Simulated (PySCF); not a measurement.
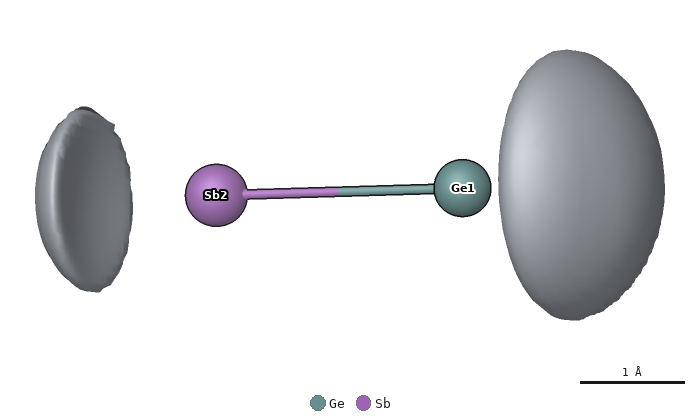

Figure. GeSb (charge +1, triplet). Isosurface of the electron localisation function at 0.85 (grey), seen from one side. Core shells and regions of very low density are left out.

Core potentials replace the inner electrons of Sb.

Computed with PBE0/cc-pVDZ(-PP), non-relativistic Hamiltonian with scalar-relativistic core potentials where named, at a bond length of 2.614 Å in PySCF 2.14.0.

```yaml
atoms:
  - { symbol: Ge, position_ang: [0.0000, 0.0000, -1.6222] }
  - { symbol: Sb, position_ang: [0.0000, 0.0000, 0.9918] }
```

Identify the bonds, lone pairs and shells in this picture.

The ELF exceeds this value in one lobe on Ge, pointing away from the bonds (non-bonding electrons) and one lobe on Sb, pointing away from the bonds (non-bonding electrons).

Values along some short contacts:
Ge–Sb (2.61 Å): the ELF peaks at about 0.75 between the atoms, as expected for a covalent bond.
